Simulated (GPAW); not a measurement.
# Charge redistribution in LiBr

LiBr, cubic, space group Fm3̄m (No. 225), a = 5.526 Å. Plotted is the PBE density from GPAW (a 550 eV cutoff and 6 × 6 × 6 k-points) minus the superposed densities of free spherical atoms, in a plane that holds the shortest Br–Li distance. The geometry is the one relaxed with PBE. Red marks more electrons than in the free atoms, blue fewer; grey discs hide the 0.65 Å about each nucleus in or near the plane.

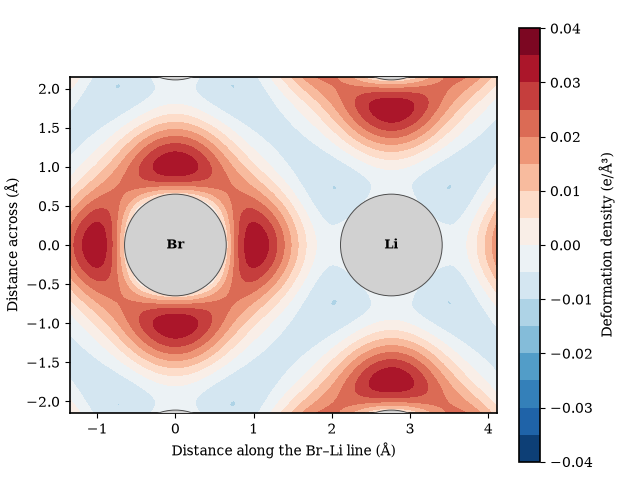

Br and Li are 2.76 Å apart. Along the line between them the deformation density peaks 1.01 Å from Br, at 0.037 e/Å³; halfway it is 0.021 e/Å³. Hardly any density gathers halfway, as is usual where the bonding is mostly ionic. Counted over the region closer to an atom than to any other, the charges are Br −0.15 e and Li +0.15 e (positive where electrons were lost). Charges counted in this way are much smaller than oxidation numbers. In the whole cell, more than half an ångström from the nuclei, the deformation density runs from −0.019 to 0.037 e/Å³.

Unless a measurement is named, the values are calculated.

Measured cost: 3.5 s on 4 MPI ranks of Arm Neoverse V2, shared host (GPAW, SCF and density, PBE, LiBr, 2 atoms, k-mesh 6×6×6, cutoff 550 eV).
